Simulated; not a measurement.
## Electronic structure of C$_{3}$H$_{6}$ClK in real space

Input file:

```
crystal:
  periodic: [false, false, false]
  atoms:
    - {symbol: C, position_ang: [-3.366231, 0.597941, -0.338656]}
    - {symbol: C, position_ang: [-3.564020, -0.775526, -0.916341]}
    - {symbol: C, position_ang: [-2.557605, -1.609865, -1.258682]}
    - {symbol: Cl, position_ang: [0.076114, -0.089129, 0.761630]}
    - {symbol: K, position_ang: [-1.844197, -1.679979, 1.842499]}
    - {symbol: H, position_ang: [-2.295277, 0.786813, -0.100312]}
    - {symbol: H, position_ang: [-3.982591, 0.751841, 0.575892]}
    - {symbol: H, position_ang: [-3.712816, 1.373292, -1.056239]}
    - {symbol: H, position_ang: [-4.609219, -1.095064, -1.096993]}
    - {symbol: H, position_ang: [-1.503295, -1.301315, -1.107009]}
    - {symbol: H, position_ang: [-2.761971, -2.590498, -1.719759]}
basis:
  gaussian:
    orbitals: def2-TZVPD
hamiltonian:
  xc: {name: PBE0}
output:
  forces: true
  orbitals: {seedname: orbitals}
```

Run with:

```sh
dft run input.yaml --threads 2 --pin off --max-ram 4350MiB --events-out events.jsonl --progress --plain --runs-dir runs
```

Geometry: PBE-D3(BJ)/def2-SVP.

Theory: isolated molecule in a Gaussian basis; Kohn-Sham density functional theory, functional PBE0.

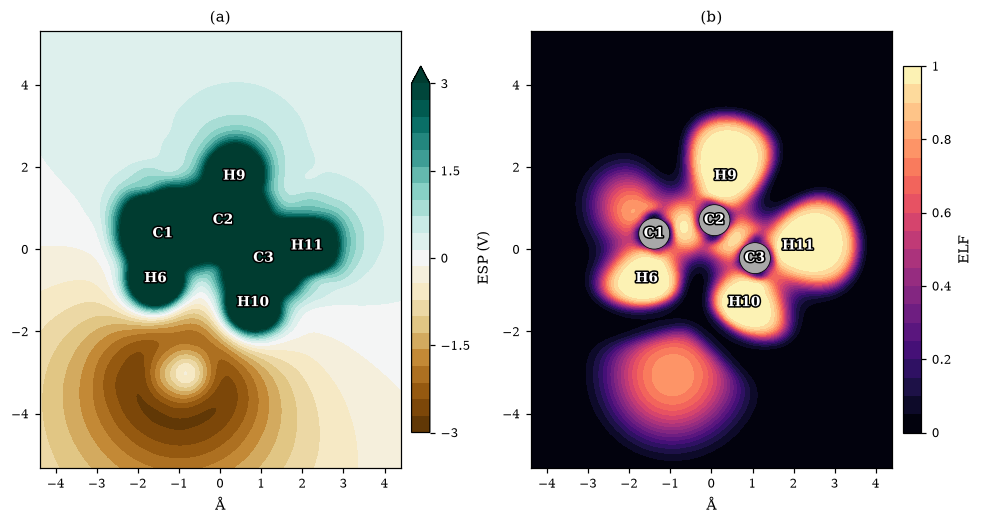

Figure 1. (a) electrostatic potential; (b) electron localisation function on the plane of atoms H10, C3 and H11. Grey discs cover the atomic cores in the ELF map.

Describe what can be read from this map.

Answer. The plane passes through C and H nuclei. C–C (1.35 Å): the ELF peaks at about 0.95 between the atoms; localised, covalent bonding. C–H (1.10 Å): the ELF climbs to about 1 towards the hydrogen, as it does in any bond to H: an ordinary covalent bond to hydrogen. C–C (1.50 Å): the ELF peaks at about 0.95 between the atoms (a covalent bond). In this plane, outside the dense part of the molecule, the potential is most negative (−2.8 V) near Cl4, which lies off the plane.

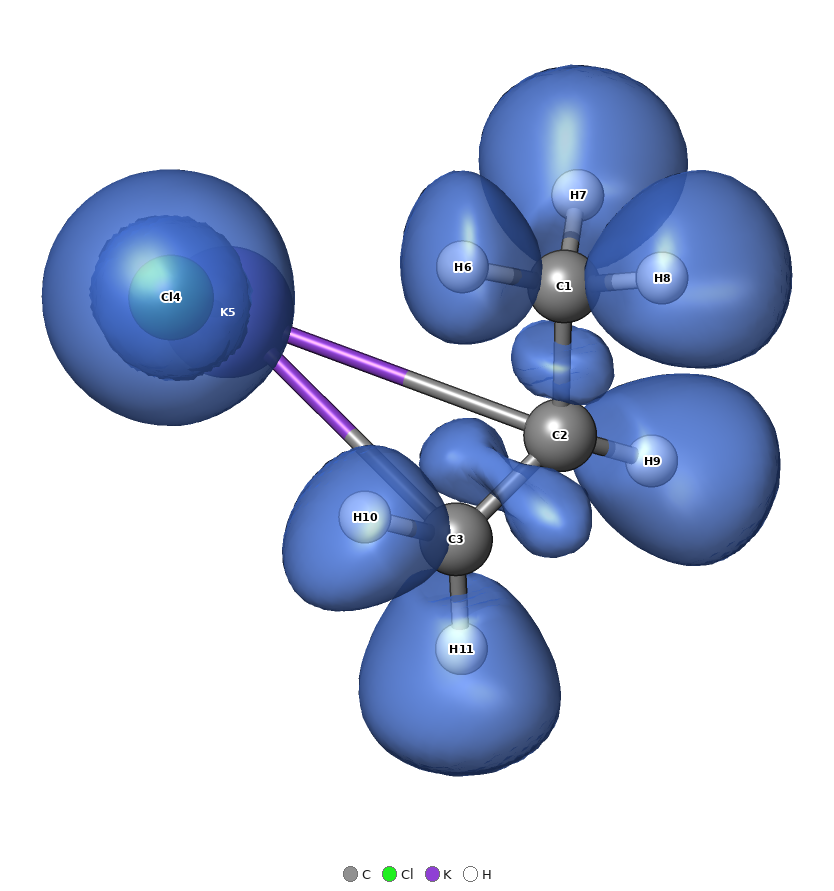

Figure 2. Isosurface of the ELF at 0.8 (blue), seen at a tilt. Core shells and regions of very low density are left out.

What do the ELF domains correspond to?

Answer. The ELF exceeds this value in two regions between bonded C–C atoms (shared pairs), six regions around hydrogen nuclei and one region wrapped around Cl (its valence shell). Along the contacts the grid gives the following. K–Cl (2.72 Å): the ELF peaks at about 0.85 in the valence shell of Cl, 0.8 Å from its nucleus, and is about 0.15 at the midpoint; a closed-shell, largely ionic contact.

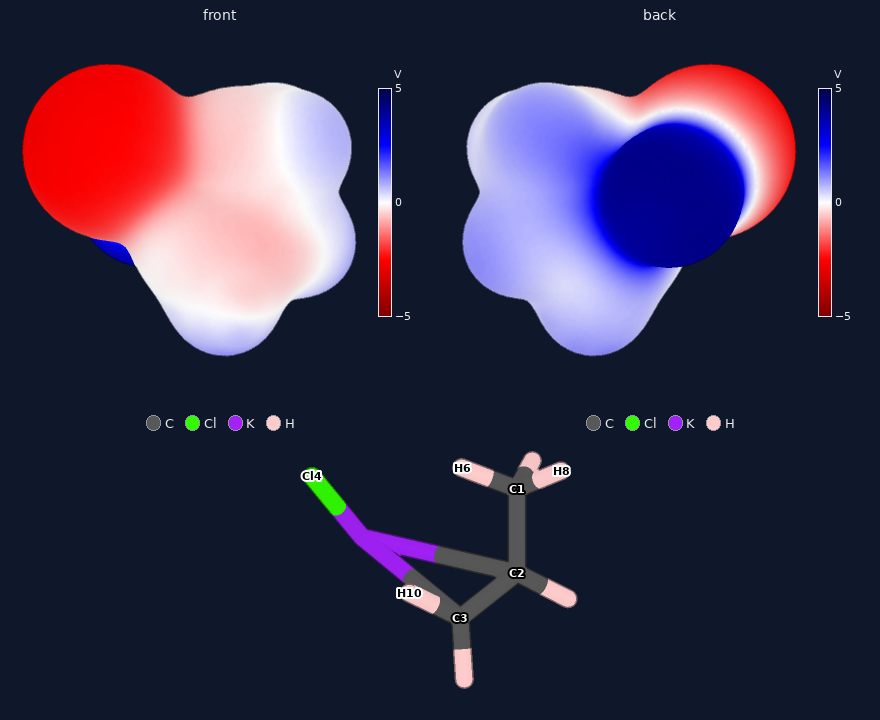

Figure 3. The electrostatic potential painted on the density surface at 0.002 e/bohr³, seen from the front and from behind; the colour scale runs from red (negative) to blue (positive). The bare structure is drawn below in the same view.

Where is the surface potential most negative and most positive?

Answer. The most negative region (about −2.6 V, or −60 kcal/mol for a unit charge) lies over Cl4, the most positive (about +4.2 V, or +97 kcal/mol for a unit charge) over K5.

How polar is the molecule by this calculation?

Answer. Its dipole moment is 9.39 D.

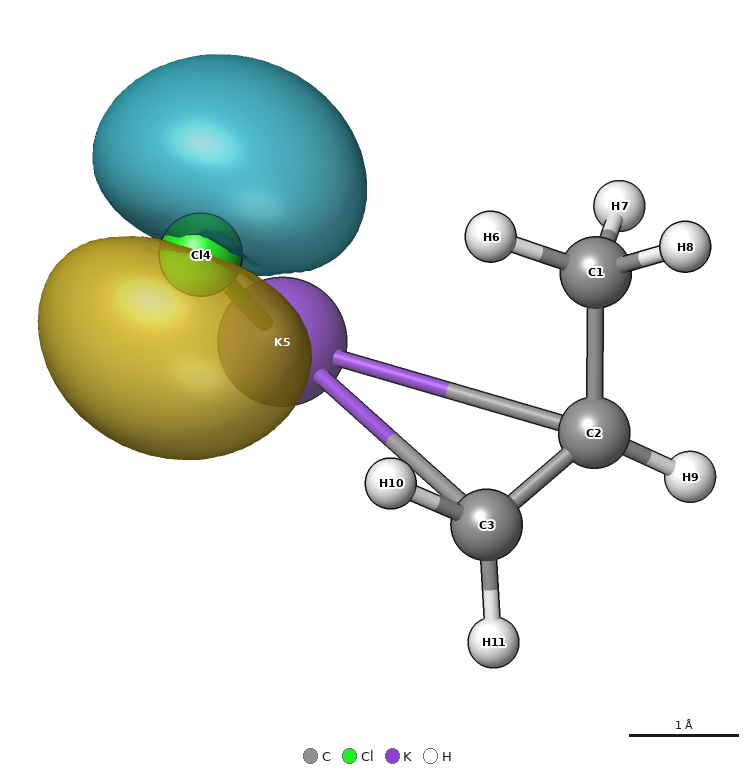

Figure 4. The HOMO−1 at ±0.1 Å⁻³ᐟ² (yellow and cyan are the two phases), seen across its widest extent.

Describe this orbital and give its energy.

Answer. Its weight (Hirshfeld) is mainly on Cl4 (about 95 %); largely a lone pair of Cl4. Its energy is −6.17 eV.

Time and hardware: the run behind this (11 atoms in its input) needed 13 s of wall time on 2 threads of Arm Neoverse V1. The host was shared, and the program was a development build.
